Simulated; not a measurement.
## Run report: GeH₃O₃F₂, geometry relaxation

System: GeH₃O₃F₂, multiplicity 2.
Method: UHF/def2-SVP.

The input holds or restrains some coordinates. It belongs to a series of runs on one base structure; here: pulled along the bonds that form and break, towards end A. Figures and captions count atoms from 1; the log counts them from 0 in places.

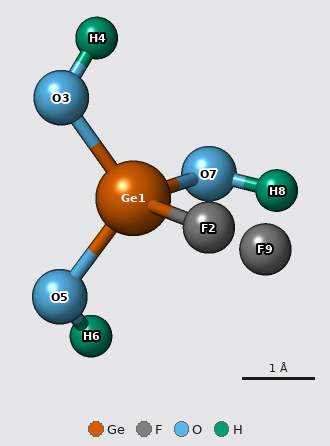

*The structure as given in the input (ball-and-stick view, seen at a tilt; atoms are numbered from 1 in the order of the input). Sticks mark near contacts.*

**The input**
```yaml
crystal:
  periodic: [false, false, false]
  atoms:
    - { symbol: Ge, position_ang: [0.0, 0.0, 0.0] }
    - { symbol: F, position_ang: [0.0, 0.0, 1.93] }
    - { symbol: O, position_ang: [1.6691, 0.0, -0.5894] }
    - { symbol: H, position_ang: [1.9855, -0.9521, -0.7061] }
    - { symbol: O, position_ang: [-0.8337, 1.4443, -0.5894] }
    - { symbol: H, position_ang: [-1.7915, 1.2136, -0.8118] }
    - { symbol: O, position_ang: [-0.8337, -1.4443, -0.5894] }
    - { symbol: H, position_ang: [-1.2883, -1.91, 0.183] }
    - { symbol: F, position_ang: [0.0, 0.0, 3.37] }
magnetization:
  spin_polarized: true
  initial_magnetization: 1
basis:
  gaussian: { orbitals: def2-SVP }
hamiltonian:
  xc: hf
relax:
  f_tol: 0.15
  max_steps: 25
  restrain:
    - { distance: [1, 8], at: 2.34, k: 30.0 }
    - { distance: [0, 1], at: 1.68, k: 30.0 }
```

Machine: 4 threads of Arm Neoverse V2, 24 GiB of memory available, shared host.

Command:
```bash
dft run input.yaml --threads 4 --pin off --max-ram 5120MiB --backend cpu --events-out ev --progress --plain --runs-dir out
```

**Log**
```
The last accepted step is kept in [file] (removed where the run ends without a failure and the disk answers)
Engine: dft, aarch64-unknown-linux-gnu
Functional definition: HF
  exchange = exact_x
  correlation = 0
1191 factors; integrals over basis functions are off by at most 3.8e-4 eV
mean field evaluation 1: about -68018.0724 eV, gradient 3.8e1 eV
mean field evaluation 2: about -68018.2053 eV, gradient 3.8e1 eV
mean field evaluation 4: about -68024.1282 eV, gradient 4.3e0 eV
mean field evaluation 8: about -68024.4164 eV, gradient 4.9e-1 eV
mean field -68024.41929221 eV, -2499.8513003812 hartree, gradient 2.6e-5 eV, S^2 0.764116; 0 other end points of the search recorded, 0 dependent functions left out
the calculation of the forces begins
reference -68024.41929221 eV, -2499.8513003812 hartree; 39, 38 occupied and 78, 79 virtual orbitals, 1191 factors
relax step   1: F+E_penalty+E_count = -68024.41929221 eV  Δ(F+E_penalty+E_count) = +0.000e0 eV  max|allowed force component| = 1.841e1 eV/Å  E_restraint = 13.08750000 eV  max|allowed force component, restraints' pulls added| = 5.291e1 eV/Å  Δτ_max = 0.0000 Å  (65 SCF iters, accepted)
  distance F 1 - F 8 = 1.4400 Å
  distance Ge 0 - F 1 = 1.9300 Å
these checks for a lower state are left out or cut short: starts, cluster_reference, orbital_swaps, neighbouring_geometries, increment
1193 factors; integrals over basis functions are off by at most 6.4e-4 eV
mean field evaluation 16: about -68026.8035 eV, gradient 1.6e1 eV
mean field -68028.21511562 eV, -2499.9907943186 hartree, gradient 2.5e-5 eV, S^2 0.753433; 0 other end points of the search recorded, 0 dependent functions left out
the calculation of the forces begins
reference -68028.21511562 eV, -2499.9907943186 hartree; 39, 38 occupied and 78, 79 virtual orbitals, 1193 factors
relax step   2: F+E_penalty+E_count = -68028.21511562 eV  Δ(F+E_penalty+E_count) = -3.796e0 eV  max|allowed force component| = 4.561e0 eV/Å  E_restraint = 4.23774307 eV  max|allowed force component, restraints' pulls added| = 2.255e1 eV/Å  Δτ_max = 0.1921 Å  (75 SCF iters, accepted)
  distance F 1 - F 8 = 1.8136 Å
  distance Ge 0 - F 1 = 1.7533 Å
these checks for a lower state are left out or cut short: starts, cluster_reference, orbital_swaps, neighbouring_geometries, increment
1193 factors; integrals over basis functions are off by at most 8.5e-4 eV
mean field evaluation 32: about -68028.8856 eV, gradient 2.8e-5 eV
mean field -68028.88555949 eV, -2500.0154326765 hartree, gradient 7.4e-7 eV, S^2 0.752635; 0 other end points of the search recorded, 0 dependent functions left out
the calculation of the forces begins
reference -68028.88555949 eV, -2500.0154326765 hartree; 39, 38 occupied and 78, 79 virtual orbitals, 1193 factors
relax step   3: F+E_penalty+E_count = -68028.88555949 eV  Δ(F+E_penalty+E_count) = -6.704e-1 eV  max|allowed force component| = 2.439e0 eV/Å  E_restraint = 0.52503628 eV  max|allowed force component, restraints' pulls added| = 6.243e0 eV/Å  Δτ_max = 0.1965 Å  (81 SCF iters, accepted)
  distance F 1 - F 8 = 2.1549 Å
  distance Ge 0 - F 1 = 1.6529 Å
these checks for a lower state are left out or cut short: starts, cluster_reference, orbital_swaps, neighbouring_geometries, increment
1193 factors; integrals over basis functions are off by at most 7.9e-4 eV
mean field -68029.05096464 eV, -2500.0215112037 hartree, gradient 4.1e-7 eV, S^2 0.752510; 0 other end points of the search recorded, 0 dependent functions left out
the calculation of the forces begins
reference -68029.05096464 eV, -2500.0215112037 hartree; 39, 38 occupied and 78, 79 virtual orbitals, 1193 factors
relax step   4: F+E_penalty+E_count = -68029.05096464 eV  Δ(F+E_penalty+E_count) = -1.654e-1 eV  max|allowed force component| = 7.276e-1 eV/Å  E_restraint = 0.00238202 eV  max|allowed force component, restraints' pulls added| = 3.496e-1 eV/Å  Δτ_max = 0.1969 Å  (81 SCF iters, accepted)
  distance F 1 - F 8 = 2.3399 Å
  distance Ge 0 - F 1 = 1.6926 Å
these checks for a lower state are left out or cut short: starts, cluster_reference, orbital_swaps, neighbouring_geometries, increment
1193 factors; integrals over basis functions are off by at most 7.9e-4 eV
mean field -68029.05786520 eV, -2500.0217647945 hartree, gradient 5.3e-6 eV, S^2 0.752506; 0 other end points of the search recorded, 0 dependent functions left out
the calculation of the forces begins
reference -68029.05786520 eV, -2500.0217647945 hartree; 39, 38 occupied and 78, 79 virtual orbitals, 1193 factors
relax step   5: F+E_penalty+E_count = -68029.05786520 eV  Δ(F+E_penalty+E_count) = -6.901e-3 eV  max|allowed force component| = 8.366e-1 eV/Å  E_restraint = 0.00290639 eV  max|allowed force component, restraints' pulls added| = 4.411e-1 eV/Å  Δτ_max = 0.1138 Å  (49 SCF iters, accepted)
  distance F 1 - F 8 = 2.3445 Å
  distance Ge 0 - F 1 = 1.6932 Å
these checks for a lower state are left out or cut short: starts, cluster_reference, orbital_swaps, neighbouring_geometries, increment
1193 factors; integrals over basis functions are off by at most 7.8e-4 eV
mean field evaluation 64: about -68029.0672 eV, gradient 1.6e-5 eV
mean field -68029.06718853 eV, -2500.0221074207 hartree, gradient 3.3e-7 eV, S^2 0.752505; 0 other end points of the search recorded, 0 dependent functions left out
the calculation of the forces begins
reference -68029.06718853 eV, -2500.0221074207 hartree; 39, 38 occupied and 78, 79 virtual orbitals, 1193 factors
relax step   6: F+E_penalty+E_count = -68029.06718853 eV  Δ(F+E_penalty+E_count) = -9.323e-3 eV  max|allowed force component| = 5.648e-1 eV/Å  E_restraint = 0.00571009 eV  max|allowed force component, restraints' pulls added| = 4.257e-1 eV/Å  Δτ_max = 0.0449 Å  (79 SCF iters, accepted)
  distance F 1 - F 8 = 2.3505 Å
  distance Ge 0 - F 1 = 1.6965 Å
these checks for a lower state are left out or cut short: starts, cluster_reference, orbital_swaps, neighbouring_geometries, increment
1193 factors; integrals over basis functions are off by at most 7.8e-4 eV
mean field -68029.06217438 eV, -2500.0219231540 hartree, gradient 8.8e-6 eV, S^2 0.752507; 0 other end points of the search recorded, 0 dependent functions left out
the calculation of the forces begins
reference -68029.06217438 eV, -2500.0219231540 hartree; 39, 38 occupied and 78, 79 virtual orbitals, 1193 factors
relax step   7: F+E_penalty+E_count = -68029.06217438 eV  Δ(F+E_penalty+E_count) = +5.014e-3 eV  max|allowed force component| = 7.821e-1 eV/Å  E_restraint = 0.00551828 eV  max|allowed force component, restraints' pulls added| = 4.265e-1 eV/Å  Δτ_max = 0.2000 Å  (57 SCF iters, rejected (line search))
  distance F 1 - F 8 = 2.3488 Å
  distance Ge 0 - F 1 = 1.6971 Å
these checks for a lower state are left out or cut short: starts, cluster_reference, orbital_swaps, neighbouring_geometries, increment
1194 factors; integrals over basis functions are off by at most 7.8e-4 eV
mean field -68029.07833072 eV, -2500.0225168886 hartree, gradient 7.3e-6 eV, S^2 0.752506; 0 other end points of the search recorded, 0 dependent functions left out
the calculation of the forces begins
reference -68029.07833072 eV, -2500.0225168886 hartree; 39, 38 occupied and 78, 79 virtual orbitals, 1194 factors
relax step   8: F+E_penalty+E_count = -68029.07833072 eV  Δ(F+E_penalty+E_count) = -1.114e-2 eV  max|allowed force component| = 5.277e-1 eV/Å  E_restraint = 0.00697002 eV  max|allowed force component, restraints' pulls added| = 1.128e-1 eV/Å  Δτ_max = 0.1000 Å  (56 SCF iters, accepted)
  distance F 1 - F 8 = 2.3507 Å
  distance Ge 0 - F 1 = 1.6987 Å
1194 factors; integrals over basis functions are off by at most 7.8e-4 eV
mean field evaluation 96: about -68012.3961 eV, gradient 4.3e1 eV
mean field evaluation 128: about -68029.0017 eV, gradient 2.4e-1 eV
mean field evaluation 160: about -68017.6825 eV, gradient 1.8e1 eV
mean field evaluation 192: about -68018.3559 eV, gradient 3.5e0 eV
mean field evaluation 224: about -68014.4746 eV, gradient 1.5e1 eV
```

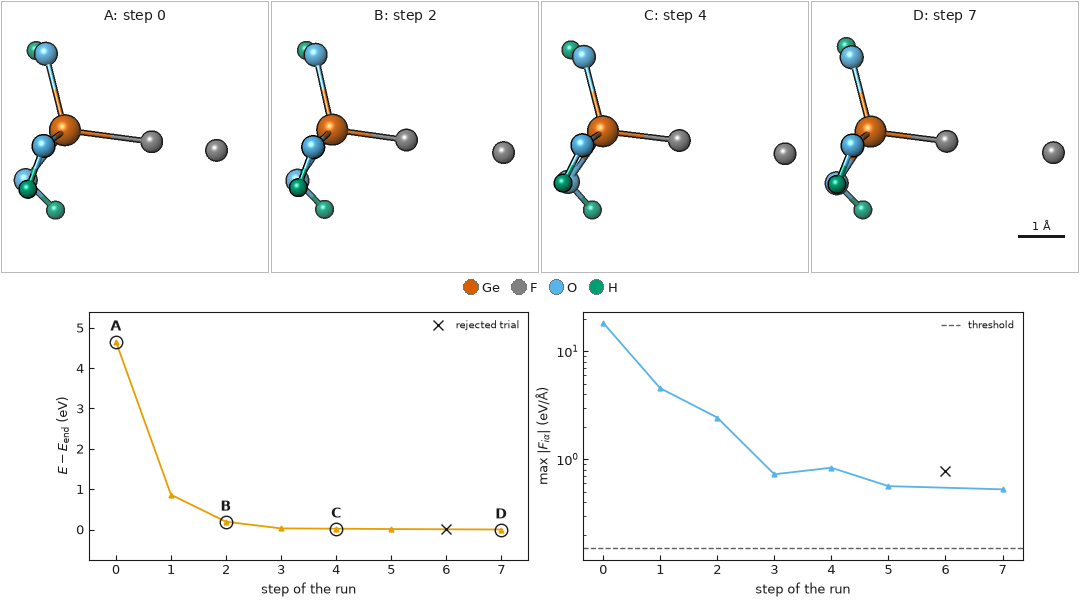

*Frames of the restrained relaxation (ball-and-stick view, seen at a tilt) above the curves, on which the letters mark them (the first geometry is step 0 here and step 1 in the log).*

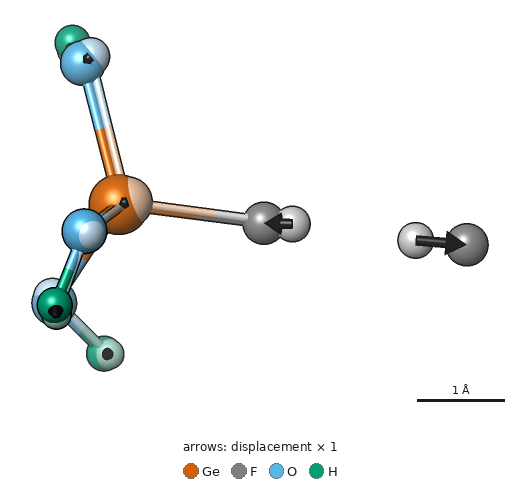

*Start (faint) and end (solid) with the displacements as black arrows, at true length (ball-and-stick view, seen at a tilt). The two geometries are laid on each other by the best rigid fit.*

Over 7 geometry steps the energy falls by 4.659 eV. Largest force component: 18 eV/Å at the start, 0.53 eV/Å at the end. The line search rejected the trial step at point 6 (counted from 0) and went back. The atom that moves furthest after the best rigid fit is F9 (0.59 Å). By element the largest moves are F 0.59 Å, H 0.16 Å, O 0.12 Å, Ge 0.10 Å. Among the contacts that change: Ge1–F2 1.930 → 1.699 Å, O5–H6 1.010 → 0.944 Å, O3–H4 1.010 → 0.945 Å, Ge1–O3 1.770 → 1.720 Å. Among the angles that change: Ge1–O3–H4 109.5° → 117.9°, Ge1–O7–H8 109.5° → 117.2°, F2–Ge1–O7 109.5° → 104.8°. (Atoms are counted from 1 in the order of the input.)

```
mean field -68029.07833072 eV, -2500.0225168886 hartree, gradient 7.3e-6 eV, S^2 0.752506; 4 other end points of the search recorded, 0 dependent functions left out
the calculation of the forces begins
reference -68029.07833072 eV, -2500.0225168886 hartree; 39, 38 occupied and 78, 79 virtual orbitals, 1194 factors
Total energy: -68029.07833072 eV, -2500.0225168886 hartree
Atom 0 at    -0.030819    -0.042005    -0.085977 Å, force    -0.057478    -0.019412    -0.527684 eV/Å
Atom 1 at    -0.009576    -0.091863     1.611892 Å, force    -0.003489    -0.024179     0.277654 eV/Å
Atom 2 at     1.586714    -0.025189    -0.670286 Å, force     0.015094    -0.002948    -0.041652 eV/Å
Atom 3 at     2.046628    -0.849429    -0.724612 Å, force    -0.009178     0.018497     0.025921 eV/Å
Atom 4 at    -0.812915     1.400064    -0.604511 Å, force     0.112828     0.025786     0.017900 eV/Å
Atom 5 at    -1.721918     1.353162    -0.854131 Å, force    -0.068789    -0.037367     0.000699 eV/Å
Atom 6 at    -0.892310    -1.472029    -0.560552 Å, force     0.037026     0.067814    -0.049872 eV/Å
Atom 7 at    -1.262677    -2.001403     0.128868 Å, force    -0.026741    -0.045269     0.051702 eV/Å
Atom 8 at     0.004273     0.080191     3.956210 Å, force     0.000727     0.017077     0.245333 eV/Å
Dipole moment:    -0.299515    -0.498582    -0.106162 e Å
```

**Trajectory as extended XYZ (Å, eV, eV/Å), 8 frames, from step=1 to step=8**
```
9
Properties=species:S:1:pos:R:3:forces:R:3 step=1 energy=-68024.41929
Ge    0.0000    0.0000    0.0000    0.5559   0.7840   0.7638
F     0.0000    0.0000    1.9300   -0.1164  -0.1670 -18.4124
O     1.6691    0.0000   -0.5894   -0.5592  -2.9915   0.4166
H     1.9855   -0.9521   -0.7061   -0.7518   2.9041   0.2993
O    -0.8337    1.4443   -0.5894   -2.2611  -1.9700   0.0954
H    -1.7915    1.2136   -0.8118    2.8296   0.8782   0.6098
O    -0.8337   -1.4443   -0.5894   -0.9034  -0.5098   3.4398
H    -1.2883   -1.9100    0.1830    1.2088   1.0766  -2.4585
F     0.0000    0.0000    3.3700   -0.0023  -0.0046  15.2463
9
Properties=species:S:1:pos:R:3:forces:R:3 step=2 energy=-68028.21512
Ge    0.0028    0.0041   -0.0154    0.2915   0.4029  -0.2604
F    -0.0015   -0.0021    1.7379   -0.0884  -0.1147  -4.5610
O     1.6629   -0.0171   -0.5847   -0.5780  -1.6062   0.2504
H     1.9806   -0.9340   -0.7038   -0.3716   1.6040   0.1479
O    -0.8451    1.4307   -0.5861   -1.0769  -1.2744   0.0901
H    -1.7735    1.2190   -0.8077    1.5524   0.5263   0.3123
O    -0.8367   -1.4440   -0.5650   -0.3426  -0.0485   1.9071
H    -1.2820   -1.9049    0.1702    0.6127   0.5100  -1.2716
F    -0.0002   -0.0003    3.5515    0.0009   0.0006   3.3852
9
Properties=species:S:1:pos:R:3:forces:R:3 step=3 energy=-68028.88556
Ge    0.0033    0.0047   -0.0597    0.0543   0.0659  -2.4390
F    -0.0045   -0.0055    1.5931   -0.0519  -0.0517   1.7033
O     1.6537   -0.0313   -0.5902   -0.4362  -0.1784  -0.0156
H     1.9793   -0.9159   -0.7037    0.1040   0.2147  -0.0402
O    -0.8520    1.4170   -0.5918    0.0756  -0.4223  -0.0081
H    -1.7573    1.2281   -0.8067    0.1354   0.2101  -0.0377
O    -0.8403   -1.4456   -0.5504    0.1156   0.2422   0.2734
H    -1.2753   -1.9008    0.1582    0.0026  -0.0807  -0.1260
F     0.0006    0.0008    3.7480    0.0006   0.0003   0.6898
9
Properties=species:S:1:pos:R:3:forces:R:3 step=4 energy=-68029.05097
Ge   -0.0046   -0.0039   -0.0876    0.0123   0.0188  -0.7276
F    -0.0094   -0.0084    1.6050   -0.0365  -0.0378   0.4739
O     1.6328   -0.0291   -0.6306   -0.2166  -0.0443  -0.0272
H     1.9881   -0.9000   -0.7380    0.1152   0.0690  -0.0322
O    -0.8382    1.4084   -0.6278    0.0865  -0.1979  -0.0072
H    -1.7461    1.2526   -0.8453   -0.0013   0.1434  -0.0445
O    -0.8451   -1.4526   -0.5622    0.0617   0.1335   0.1388
H    -1.2747   -1.9215    0.1385   -0.0221  -0.0849  -0.0360
F     0.0046    0.0061    3.9448    0.0008   0.0003   0.2620
9
Properties=species:S:1:pos:R:3:forces:R:3 step=5 energy=-68029.05786
Ge   -0.0227   -0.0208   -0.0374    0.1087   0.2097  -0.8366
F    -0.0098    0.0006    1.6556   -0.0421  -0.0752   0.3249
O     1.5990   -0.0155   -0.6236   -0.1465   0.0296   0.1073
H     1.9606   -0.8606   -0.8318    0.1647  -0.1432  -0.0421
O    -0.8085    1.4040   -0.6112    0.1148  -0.1116   0.1482
H    -1.6837    1.2787   -0.9368   -0.2162   0.0698  -0.0839
O    -0.8626   -1.4550   -0.5377    0.0713   0.0996   0.0062
H    -1.2673   -1.9971    0.1197   -0.0553  -0.0790   0.1196
F     0.0025    0.0172    4.0000    0.0005   0.0003   0.2565
9
Properties=species:S:1:pos:R:3:forces:R:3 step=6 energy=-68029.06719
Ge   -0.0187   -0.0124   -0.0645    0.0176   0.0329  -0.5648
F    -0.0163   -0.0110    1.6320    0.0017   0.0024   0.3039
O     1.6077   -0.0212   -0.6351    0.0850  -0.3813  -0.0759
H     1.9945   -0.8748   -0.8060   -0.1436   0.3892   0.0932
O    -0.8173    1.4116   -0.6199   -0.3913  -0.1472  -0.1303
H    -1.7150    1.3027   -0.9213    0.4257   0.0860   0.1490
O    -0.8613   -1.4567   -0.5264   -0.1456  -0.1816   0.1726
H    -1.2606   -1.9855    0.1558    0.1501   0.2000  -0.1941
F    -0.0055   -0.0013    3.9824    0.0003  -0.0004   0.2465
9
Properties=species:S:1:pos:R:3:forces:R:3 step=7 energy=-68029.06217 accepted=F
Ge   -0.0581   -0.0805   -0.1192    0.2418   0.4266  -0.7821
F    -0.0508   -0.0808    1.5778   -0.0518  -0.1253   0.3878
O     1.5583   -0.0291   -0.7004    0.2460  -0.2888  -0.0084
H     2.1002   -0.8063   -0.6530   -0.1762   0.1874   0.0195
O    -0.7774    1.3751   -0.6826   -0.3985   0.0606  -0.0586
H    -1.7210    1.4307   -0.7678    0.2756  -0.0590   0.0540
O    -0.9215   -1.5125   -0.5666   -0.0634  -0.0750   0.3214
H    -1.2360   -1.9953    0.1865   -0.0797  -0.1392  -0.1818
F     0.0138    0.0502    3.9221    0.0062   0.0128   0.2483
9
Properties=species:S:1:pos:R:3:forces:R:3 step=8 energy=-68029.07833
Ge   -0.0308   -0.0420   -0.0860   -0.0575  -0.0194  -0.5277
F    -0.0096   -0.0919    1.6119   -0.0035  -0.0242   0.2777
O     1.5867   -0.0252   -0.6703    0.0151  -0.0029  -0.0417
H     2.0466   -0.8494   -0.7246   -0.0092   0.0185   0.0259
O    -0.8129    1.4001   -0.6045    0.1128   0.0258   0.0179
H    -1.7219    1.3532   -0.8541   -0.0688  -0.0374   0.0007
O    -0.8923   -1.4720   -0.5606    0.0370   0.0678  -0.0499
H    -1.2627   -2.0014    0.1289   -0.0267  -0.0453   0.0517
F     0.0043    0.0802    3.9562    0.0007   0.0171   0.2453
```

**Key numbers**

| quantity | value |
| --- | --- |
| outcome | converged under the restraints of the input |
| total energy | −68029.0783 eV |
| mean-field energy | −68029.0783 eV |
| ⟨S²⟩ | 0.753 |
| largest force (length of the vector) at the end, held atoms and coordinates included | 0.531 eV/Å |
| wall time | 23 s (CPU time 85 s) |
| peak memory | 0.43 GiB |
